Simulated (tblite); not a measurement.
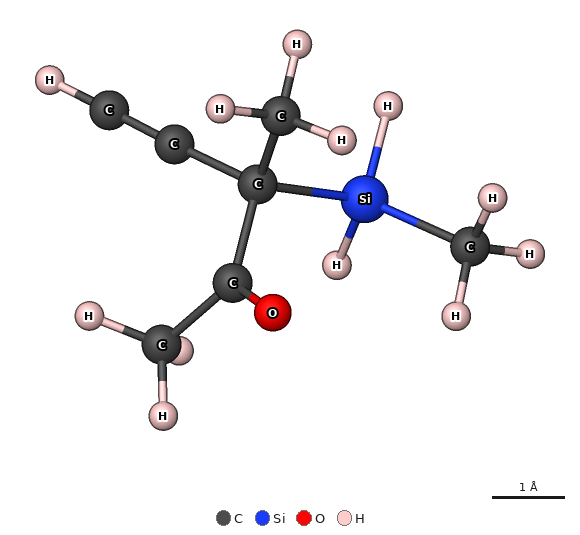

Starting structure of C₇H₁₂OSi. A ball-and-stick model, seen face on.

All numbers below come from GFN2-xTB geometry optimisation, gas phase (tblite 0.8.0).

```xyz
21

C    -1.3534    2.6979    0.5115
C    -0.8396    1.6259    0.4693
C    -0.1714    0.2789    0.4598
C     0.1365   -0.1033    1.9090
Si    1.4417    0.3659   -0.6094
C     2.3280   -1.2574   -0.6433
C    -1.1091   -0.7859   -0.1574
C    -2.1123   -0.3693   -1.1976
O    -1.0116   -1.9825    0.1645
H    -1.8307    3.6590    0.5506
H     0.6402   -1.0833    1.9816
H     0.7779    0.6271    2.4088
H    -0.7877   -0.1859    2.5213
H     2.3454    1.4165   -0.0679
H     1.0755    0.7667   -2.0036
H     2.6241   -1.5618    0.3801
H     3.2426   -1.1908   -1.2441
H     1.7039   -2.0527   -1.0625
H    -1.6364    0.2167   -1.9802
H    -2.5423   -1.2667   -1.6581
H    -2.9301    0.2019   -0.7329
```

Question: Predict the outcome.

Answer: The largest move after the best rigid fit is that of H18, 0.36 Å. Largest moves by element: H 0.36 Å, O 0.19 Å, C 0.08 Å, Si 0.05 Å. Some distances before and after: C2–C3 1.504 → 1.442 Å, C3–C7 1.547 → 1.503 Å, Si5–C6 1.850 → 1.892 Å, C7–O9 1.243 → 1.211 Å. Bond angles that change, for instance: C3–Si5–H14 109.7° → 105.6°, Si5–C3–C7 108.4° → 104.6°, C3–C7–C8 119.3° → 115.9°. After 96 geometry steps the energy has fallen by 25.8 kJ/mol. Cost: 1.3 s on 1 thread of Arm Neoverse N1, with other jobs on the host.

Step by step:

| step | E − E(0), kJ/mol |
| --- | --- |
| 0 | 0.00 |
| 1 | -0.13 |
| 2 | -14.64 |
| 3 | -15.54 |
| 4 | -17.93 |
| 5 | -19.32 |
| 6 | -20.39 |
| 7 | -21.16 |
| 8 | -21.69 |
| 9 | -22.21 |
| 10 | -22.68 |
| 15 | -23.99 |
| 19 | -24.34 |
| 24 | -24.71 |
| 28 | -24.89 |
| 33 | -25.00 |
| 37 | -25.14 |
| 42 | -25.29 |
| 46 | -25.37 |
| 51 | -25.43 |
| 55 | -25.49 |
| 60 | -25.55 |
| 64 | -25.60 |
| 69 | -25.62 |
| 73 | -25.64 |
| 78 | -25.67 |
| 82 | -25.70 |
| 87 | -25.73 |
| 91 | -25.75 |
| 96 | -25.78 |

The structure at the end:

```xyz
21

C    -1.3761    2.6453    0.4801
C    -0.8623    1.5633    0.4483
C    -0.2199    0.2725    0.4674
C     0.1459   -0.1151    1.9036
Si    1.3980    0.3842   -0.6125
C     2.2949   -1.2814   -0.5848
C    -1.0394   -0.8028   -0.1882
C    -2.0512   -0.3326   -1.2009
O    -0.8622   -1.9763    0.0515
H    -1.8334    3.5890    0.5007
H     0.5232   -1.1343    1.9223
H     0.8983    0.5571    2.3099
H    -0.7375   -0.0659    2.5400
H     2.1978    1.4593   -0.0159
H     0.9923    0.7641   -1.9721
H     2.8109   -1.4424    0.3578
H     3.0351   -1.3359   -1.3768
H     1.5961   -2.1027   -0.7218
H    -1.6156    0.4186   -1.8550
H    -2.4191   -1.1757   -1.7811
H    -2.8849    0.1285   -0.6731
```

The end point in the same view:

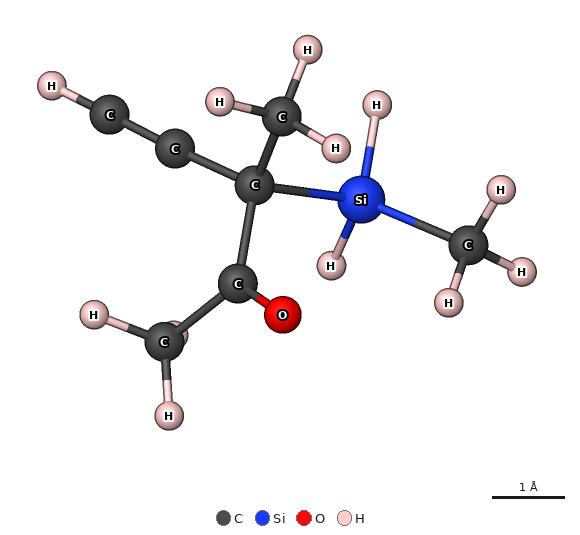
